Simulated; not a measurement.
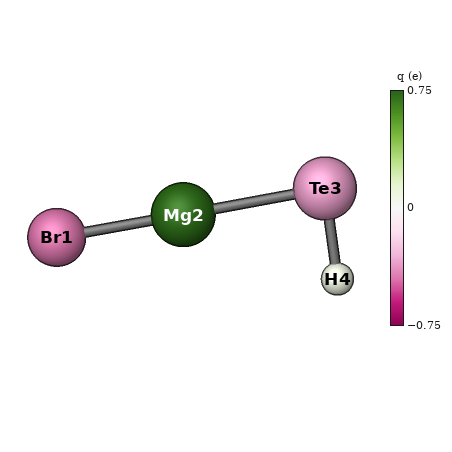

Atoms are coloured by their Mulliken charges. The geometry was computed by an optimisation with PBE0-D4/def2-TZVP. No frequency run is at hand to confirm it as a minimum. Properties computed with RKS PBE0-D4/def2-TZVP, core potentials on Te.

Give the Mulliken charges atom by atom.

```
atom  value (e)
 Br1      −0.44
 Mg2       0.72
 Te3      −0.35
  H4       0.08
```

Mulliken values depend strongly on the basis set and can even reverse the polarity of a bond.

Timing: the PBE0-D4/def2-TZVP relaxation behind this (4 atoms in its input) needed 27 s of wall time on 2 threads of Arm Neoverse V2. The host was shared with other jobs. The program was a development build.
